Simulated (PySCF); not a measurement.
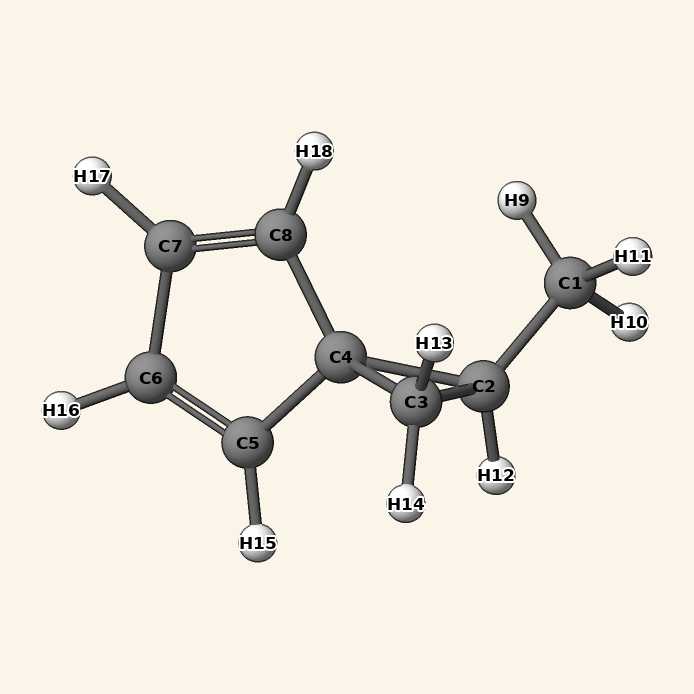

The questions are on isotropic NMR shieldings of the H atoms. Geometry: a frame of a GFN2-xTB molecular-dynamics simulation, not a minimum. Properties computed with GIAO PBE0/pcSseg-1 NMR shielding, non-relativistic, gas phase (PySCF 2.14.0).

List the isotropic NMR shieldings of the H atoms.

```json
{"atom": "H9", "σ (ppm)": "30.14"}
{"atom": "H10", "σ (ppm)": "28.82"}
{"atom": "H11", "σ (ppm)": "30.73"}
{"atom": "H12", "σ (ppm)": "29.98"}
{"atom": "H13", "σ (ppm)": "30.77"}
{"atom": "H14", "σ (ppm)": "29.21"}
{"atom": "H15", "σ (ppm)": "25.59"}
{"atom": "H16", "σ (ppm)": "25.02"}
{"atom": "H17", "σ (ppm)": "24.28"}
{"atom": "H18", "σ (ppm)": "26.08"}
```

The PBE0/pcSseg-1 NMR shielding run behind this (18 atoms in its input) took 1.7 min of wall time on one thread (processor not recorded).
